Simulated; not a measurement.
# Calculations on TaHBrCl3F2

Part 1: Relaxation

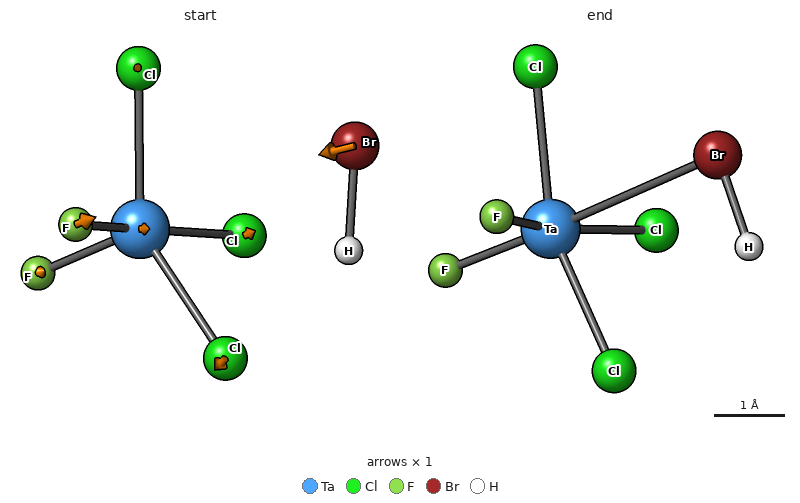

The structure of TaHBrCl3F2 before (left) and after (right) a relaxation, at one scale. The orange arrows give the displacements, at their true length.

Style: ball-and-stick. Shown at a tilt.

The run was meant to prepare an end point of a later path (reaction) calculation, from a guessed geometry; whether the relaxed structure still is that end point isn't judged here.

Method: RKS PBE/def2-SVP. Settings: no spin polarisation; force threshold 0.03 eV/Å; at most 50 steps.

### Describe what moved and what it gained.

The energy falls by 19.7 kJ/mol in 11 geometry steps. The largest force component goes from 1 to 0.0067 eV/Å. The largest move after the best rigid fit is that of the Br atom, 0.61 Å. Largest moves by element: Br 0.61 Å, F 0.36 Å, Cl 0.29 Å, Ta 0.18 Å, H 0.07 Å. Near-neighbour distances that change, for instance: Br–Ta 3.849 → 3.074 Å, Br–Cl 3.869 → 3.431 Å, Cl–Ta 2.438 → 2.357 Å, Br–H 1.506 → 1.442 Å. New bonds form, among them: Br–Ta (3.85 → 3.07 Å). Bond angles that change, for instance: Cl–Ta–Cl 140.7° → 157.2°, Cl–Ta–F 110.4° → 101.2°, Cl–Ta–F 108.8° → 101.4°. Cost: 35 s on 4 threads of Arm Neoverse V1, with other jobs on the host, peak memory 0.25 GiB.

Limits of the set-up: the start holds two separate molecules, 2.6 Å apart at their closest, whose relative position is a soft coordinate and is computed without a dispersion correction.

Part 2: Relaxation

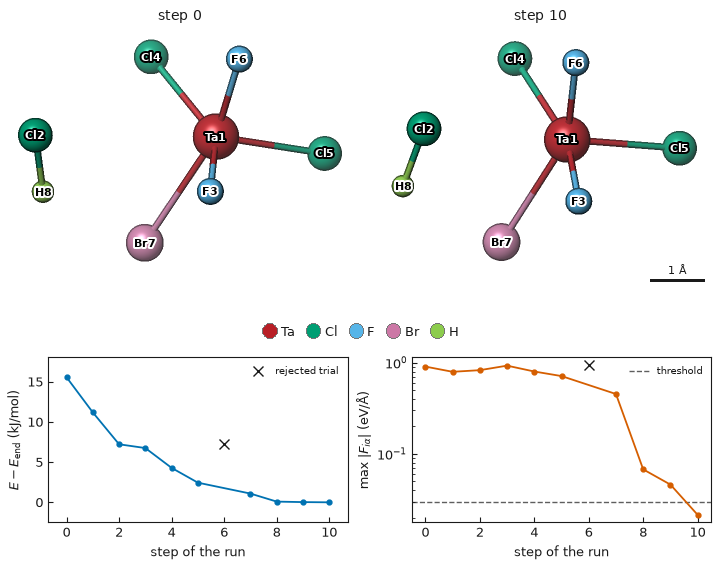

First and last geometry of a relaxation of TaHBrCl3F2, with the history of the run. The picture is a ball-and-stick view, seen at a tilt.

The run was meant to prepare an end point of a later path (reaction) calculation, from a guessed geometry; whether the relaxed structure still is that end point isn't judged here.

All numbers below come from RKS PBE/def2-SVP.

Input file:
```yaml
crystal:
  periodic: [false, false, false]
  atoms:
    - { symbol: Ta, position_ang: [-0.392671, 0.543869, -0.216705] }
    - { symbol: Cl, position_ang: [3.135186, -0.447139, -0.317058] }
    - { symbol: F, position_ang: [0.425867, 0.627875, 1.471679] }
    - { symbol: Cl, position_ang: [-0.037927, -0.167659, -2.387626] }
    - { symbol: Cl, position_ang: [-2.470872, 1.447539, -0.105738] }
    - { symbol: F, position_ang: [-0.811842, -1.238331, 0.236347] }
    - { symbol: Br, position_ang: [0.987749, 2.707631, -0.745933] }
    - { symbol: H, position_ang: [3.020309, 0.879315, -0.465865] }
basis:
  gaussian: { orbitals: def2-SVP }
hamiltonian:
  xc: pbe
relax:
  f_tol: 0.03
  max_steps: 50
```

Command:
```bash
dft run input.yaml --threads 4 --pin off --max-ram 5120MiB --backend cpu --events-out ev --progress --plain --runs-dir out
```

Question: What do the curves and the structures tell?

Answer: It converged. The energy falls by 15.6 kJ/mol in 9 accepted moves (10 points after the start). Largest force component: 0.91 eV/Å at the start, 0.022 eV/Å at the end. The line search rejected the trial step at point 6 of the run, counted from 0. The largest move after the best rigid fit is that of Cl2, 0.55 Å. By element the largest moves are Cl 0.55 Å, F 0.46 Å, Ta 0.17 Å, H 0.13 Å, Br 0.06 Å. Among the contacts that change: Ta1–Cl2 3.666 → 2.992 Å, Ta1–Br7 2.621 → 2.525 Å, Cl2–H8 1.340 → 1.307 Å, Ta1–Cl4 2.312 → 2.342 Å. Bond angles that change, for instance: F3–Ta1–Cl4 142.3° → 160.6°, F3–Ta1–Cl5 109.7° → 99.1°, Cl4–Ta1–Cl5 108.0° → 100.2°. Cost: 33 s on 4 threads of Arm Neoverse V1 (shared host), peak memory 0.26 GiB.

Limits of the set-up: the start holds two separate molecules, 2.7 Å apart at their closest, whose relative position is a soft coordinate and is computed without a dispersion correction.

Part 3: Path

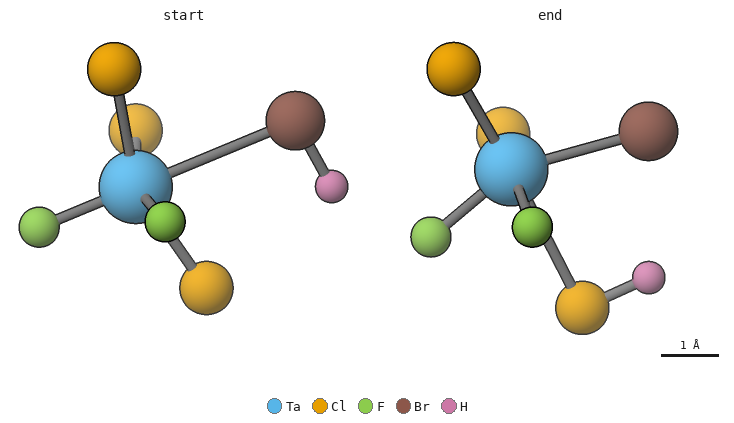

The two relaxed end points of a path for TaHBrCl3F2. Style: ball-and-stick. Shown at a tilt.

Theory: RKS PBE/def2-SVP.

Settings: 5 movable images; climbing image; force threshold 0.05 eV/Å; iteration limit 60.

Start:
```xyz
8

Ta    0.0013   -0.0147   -0.1137
Cl    2.2565   -0.6896   -0.2243
F     0.3996    0.6438    1.6195
Cl   -0.1599   -0.2552   -2.4383
Cl   -1.8141    1.4673   -0.1419
F    -0.8247   -1.5983    0.3894
Br    1.3311    2.6723   -0.7943
H     2.6660    2.1274   -0.8274
```

End:
```xyz
8

Ta   -0.2193    0.5401   -0.2106
Cl    2.6264   -0.3773   -0.3109
F     0.3681    0.8477    1.5651
Cl   -0.2046   -0.1009   -2.4632
Cl   -2.3901    1.1838    0.0111
F    -0.2641   -1.2925    0.2457
Br    0.9391    2.7002   -0.8177
H     3.0003    0.8521   -0.5505
```

Predict the minimum-energy path and its barrier.

The highest point, image 3, lies 0.236 eV above the start and 0.260 eV above the end; the end is at −0.024 eV relative to the start. A hydrogen atom shifts from one atom to another. Breaking: Br7–H8 (1.44 → 1.69 at the top → 2.78 Å). Forming: Cl2–H8 (2.91 → 1.61 at the top → 1.31 Å). The band converged in 12 iterations. The largest component of the band force went from 4.5 to 0.024 eV/Å. The climbing image converged on the top of the path. Its vibrational analysis gives one imaginary mode (229i cm⁻¹), as a transition state must have.

Energies of the converged images:

| image | path (Å) | E (eV) |
| --- | --- | --- |
| 0 | 0.00 | 0.000 |
| 1 | 0.41 | 0.024 |
| 2 | 0.83 | 0.111 |
| 3 | 1.24 | 0.236 |
| 4 | 1.63 | 0.101 |
| 5 | 2.02 | -0.001 |
| 6 | 2.40 | -0.024 |

The geometry at the top of the path:

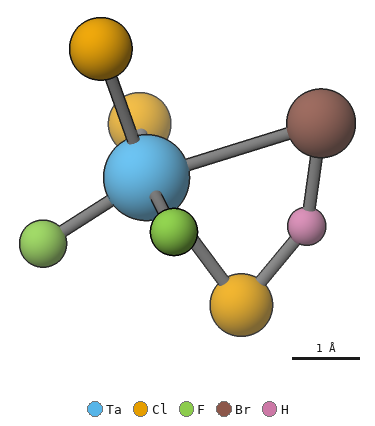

Cost: 2.8 min on 4 threads of Arm Neoverse V1, on a shared host, peak memory 0.27 GiB.
